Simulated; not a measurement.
# Geometry relaxation of SO2 (charge −1)

System: SO2, charge −1, multiplicity 2.
Method: B3LYP/def2-SVP, UKS.

The geometry comes from this level: PBE0-D4/def2-TZVP. Figures and captions count atoms from 1; the log counts them from 0 in places.

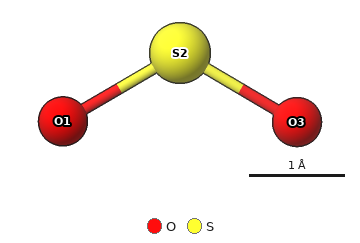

Figure 1. The starting structure (ball-and-stick view, seen on its broad side; atoms are numbered from 1 in the order of the input). Bond lengths as drawn: O–S 1.43 Å.

Key numbers

- outcome: converged
- total energy: −548.384958 hartree
- basis functions: 46
- largest force: 0.004 eV/Å
- ⟨S²⟩: 0.753
- SCF solution under orbital rotations: stable
- hardware: 1 thread of Arm Neoverse V1, 112 GiB of memory available, shared host
- wall time: 11 s
- peak memory: 0.11 GiB

The input
```yaml
crystal:
  periodic: [false, false, false]
  atoms:
    - {symbol: O, position_ang: [-0.974420, 0.645900, -0.459510]}
    - {symbol: S, position_ang: [0.269520, 0.357380, 0.186790]}
    - {symbol: O, position_ang: [0.704900, -1.003280, 0.272720]}
basis:
  gaussian:
    orbitals: def2-SVP
total_charge: -1
magnetization:
  spin_polarized: true
  initial_magnetization: 1
hamiltonian:
  xc: {name: B3LYP}
relax: {}
```

Launch command:
```bash
dft run input.yaml --threads 1 --pin off --max-ram 3480MiB --events-out events.jsonl --progress --plain --runs-dir runs
```

Log
```
The last accepted step is kept in runs//last_step.txt (removed where the run ends without a failure and the disk answers)
Functional definition: B3LYP
  name "B3LYP"
  parameter a0 = 0.2
  parameter ax = 0.72
  parameter ac = 0.81
  exchange = (1 - a0 - ax)*slater_x + ax*b88_x + a0*exact_x
  correlation = (1 - ac)*vwn_rpa_c + ac*lyp_c
446 factors; integrals over basis functions are off by at most 2.5e-4 eV
mean field evaluation 1: about -14919.2224 eV, gradient 2.6e1 eV
mean field evaluation 2: about -14916.0363 eV, gradient 4.0e1 eV
mean field evaluation 4: about -14921.5771 eV, gradient 4.6e-1 eV
mean field evaluation 8: about -14921.6079 eV, gradient 3.3e-3 eV
mean field evaluation 16: about -14921.6079 eV, gradient 5.6e-6 eV
mean field -14921.60788905 eV, -548.3589756936 hartree, gradient 5.6e-6 eV, S^2 0.752791; 0 other end points of the search recorded, 0 dependent functions left out
the calculation of the forces begins
reference -14921.60799726 eV, -548.3589796702 hartree; 17, 16 occupied and 29, 30 virtual orbitals, 446 factors
relax step   1: F+E_penalty+E_count = -14921.60788905 eV  Δ(F+E_penalty+E_count) = +0.000e0 eV  max|allowed force component| = 6.651e0 eV/Å  Δτ_max = 0.0000 Å  (29 SCF iters, accepted)
these checks for a lower state are left out or cut short: starts, cluster_reference, orbital_swaps, neighbouring_geometries, increment
446 factors; integrals over basis functions are off by at most 2.4e-4 eV
mean field -14922.09631910 eV, -548.3769251667 hartree, gradient 1.4e-5 eV, S^2 0.752819; 0 other end points of the search recorded, 0 dependent functions left out
the calculation of the forces begins
reference -14922.09642710 eV, -548.3769291357 hartree; 17, 16 occupied and 29, 30 virtual orbitals, 446 factors
relax step   2: F+E_penalty+E_count = -14922.09631910 eV  Δ(F+E_penalty+E_count) = -4.884e-1 eV  max|allowed force component| = 3.344e0 eV/Å  Δτ_max = 0.0377 Å  (31 SCF iters, accepted)
these checks for a lower state are left out or cut short: starts, cluster_reference, orbital_swaps, neighbouring_geometries, increment
446 factors; integrals over basis functions are off by at most 3.0e-4 eV
mean field evaluation 32: about -14922.3049 eV, gradient 1.9e-5 eV
mean field -14922.30490057 eV, -548.3845903945 hartree, gradient 1.9e-5 eV, S^2 0.752841; 0 other end points of the search recorded, 0 dependent functions left out
the calculation of the forces begins
reference -14922.30500858 eV, -548.3845943635 hartree; 17, 16 occupied and 29, 30 virtual orbitals, 446 factors
relax step   3: F+E_penalty+E_count = -14922.30490057 eV  Δ(F+E_penalty+E_count) = -2.086e-1 eV  max|allowed force component| = 6.263e-1 eV/Å  Δτ_max = 0.0378 Å  (32 SCF iters, accepted)
these checks for a lower state are left out or cut short: starts, cluster_reference, orbital_swaps, neighbouring_geometries, increment
446 factors; integrals over basis functions are off by at most 3.1e-4 eV
mean field -14922.31030185 eV, -548.3847888879 hartree, gradient 2.5e-5 eV, S^2 0.752819; 0 other end points of the search recorded, 0 dependent functions left out
the calculation of the forces begins
reference -14922.31040917 eV, -548.3847928318 hartree; 17, 16 occupied and 29, 30 virtual orbitals, 446 factors
relax step   4: F+E_penalty+E_count = -14922.31030185 eV  Δ(F+E_penalty+E_count) = -5.401e-3 eV  max|allowed force component| = 1.977e-1 eV/Å  Δτ_max = 0.0237 Å  (31 SCF iters, accepted)
these checks for a lower state are left out or cut short: starts, cluster_reference, orbital_swaps, neighbouring_geometries, increment
446 factors; integrals over basis functions are off by at most 3.1e-4 eV
mean field -14922.31460831 eV, -548.3849471471 hartree, gradient 2.5e-5 eV, S^2 0.752837; 0 other end points of the search recorded, 0 dependent functions left out
the calculation of the forces begins
reference -14922.31471609 eV, -548.3849511080 hartree; 17, 16 occupied and 29, 30 virtual orbitals, 446 factors
relax step   5: F+E_penalty+E_count = -14922.31460831 eV  Δ(F+E_penalty+E_count) = -4.306e-3 eV  max|allowed force component| = 7.710e-2 eV/Å  Δτ_max = 0.0136 Å  (31 SCF iters, accepted)
these checks for a lower state are left out or cut short: starts, cluster_reference, orbital_swaps, neighbouring_geometries, increment
446 factors; integrals over basis functions are off by at most 3.2e-4 eV
mean field -14922.31480038 eV, -548.3849542058 hartree, gradient 7.7e-6 eV, S^2 0.752841; 0 other end points of the search recorded, 0 dependent functions left out
the calculation of the forces begins
reference -14922.31490821 eV, -548.3849581686 hartree; 17, 16 occupied and 29, 30 virtual orbitals, 446 factors
relax step   6: F+E_penalty+E_count = -14922.31480038 eV  Δ(F+E_penalty+E_count) = -1.921e-4 eV  max|allowed force component| = 3.259e-3 eV/Å  Δτ_max = 0.0027 Å  (26 SCF iters, accepted)
446 factors; integrals over basis functions are off by at most 3.2e-4 eV
mean field evaluation 64: about -14922.3148 eV, gradient 3.0e-2 eV
```

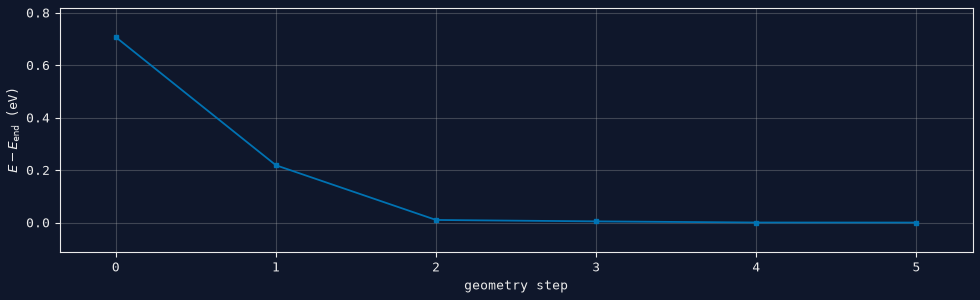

Figure 2. Progress of the relaxation, step by step (the first geometry is step 0 here and step 1 in the log).

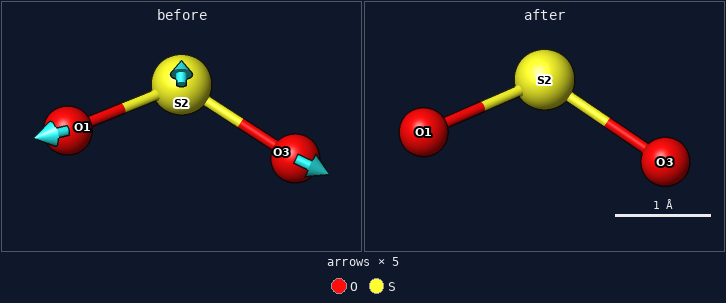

Figure 3. Before (left) and after (right) the relaxation, at one scale (ball-and-stick view, seen at a tilt). The teal arrows give the displacements, magnified 5 times. Over 5 geometry steps the energy falls by 0.707 eV. Largest force component: 6.7 eV/Å at the start, 0.0033 eV/Å at the end. The largest moves after the best rigid fit, 0.083 Å, are those of O1 and O3. By element the largest moves are O 0.083 Å, S 0.061 Å. Among the contacts that change: O1–S2 1.431 → 1.545 Å. Among the angles that change: O1–S2–O3 118.9° → 116.0°. (Atoms are counted from 1 in the order of the input.)

```
mean field -14922.31480038 eV, -548.3849542058 hartree, gradient 7.7e-6 eV, S^2 0.752841; 1 other end points of the search recorded, 0 dependent functions left out
the calculation of the forces begins
reference -14922.31490821 eV, -548.3849581686 hartree; 17, 16 occupied and 29, 30 virtual orbitals, 446 factors
Total energy: -14922.31490821 eV, -548.3849581686 hartree
Atom 0 at    -1.043904     0.675019    -0.494163 Å, force    -0.001504    -0.001359    -0.000972 eV/Å
Atom 1 at     0.303417     0.402327     0.210282 Å, force     0.002457     0.003259     0.001703 eV/Å
Atom 2 at     0.740487    -1.077346     0.283881 Å, force    -0.000953    -0.001900    -0.000731 eV/Å
Dipole moment:     0.211476     0.280415     0.146563 e Å
```

Trajectory as extended XYZ (Å, eV, eV/Å), 6 frames, from step=1 to step=6
```
3
Properties=species:S:1:pos:R:3:forces:R:3 step=1 energy=-14921.60789
O    -0.9744    0.6459   -0.4595   -6.0308   1.0311  -3.1743
S     0.2695    0.3574    0.1868    4.2386   5.6204   2.9376
O     0.7049   -1.0033    0.2727    1.7922  -6.6515   0.2367
3
Properties=species:S:1:pos:R:3:forces:R:3 step=2 energy=-14922.09632
O    -1.0050    0.6622   -0.4744   -3.0191   0.4212  -1.5997
S     0.2815    0.3732    0.1951    2.2043   2.9229   1.5277
O     0.7236   -1.0354    0.2793    0.8148  -3.3440   0.0720
3
Properties=species:S:1:pos:R:3:forces:R:3 step=3 energy=-14922.30490
O    -1.0367    0.6754   -0.4902   -0.5583   0.0244  -0.3017
S     0.2969    0.3937    0.2058    0.4539   0.6019   0.3146
O     0.7397   -1.0691    0.2844    0.1044  -0.6263  -0.0128
3
Properties=species:S:1:pos:R:3:forces:R:3 step=4 energy=-14922.31030
O    -1.0370    0.6605   -0.4920   -0.0977   0.1977  -0.0312
S     0.3101    0.4112    0.2149   -0.0882  -0.1170  -0.0611
O     0.7269   -1.0718    0.2771    0.1859  -0.0807   0.0924
3
Properties=species:S:1:pos:R:3:forces:R:3 step=5 energy=-14922.31461
O    -1.0422    0.6730   -0.4934   -0.0721   0.0285  -0.0361
S     0.3037    0.4027    0.2105    0.0366   0.0486   0.0254
O     0.7385   -1.0757    0.2830    0.0355  -0.0771   0.0108
3
Properties=species:S:1:pos:R:3:forces:R:3 step=6 energy=-14922.31480
O    -1.0439    0.6750   -0.4942   -0.0015  -0.0014  -0.0010
S     0.3034    0.4023    0.2103    0.0025   0.0033   0.0017
O     0.7405   -1.0773    0.2839   -0.0010  -0.0019  -0.0007
```

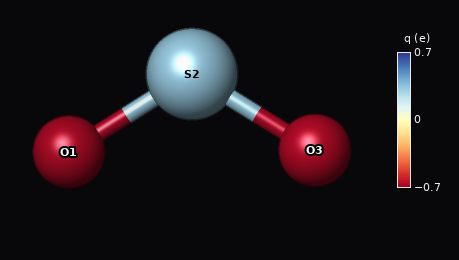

Figure 4. Mulliken charges, as the colour of each atom (ball-and-stick view, seen on its broad side; atoms are numbered from 1 in the order of the input). By element: O −0.66 and S +0.33 e.
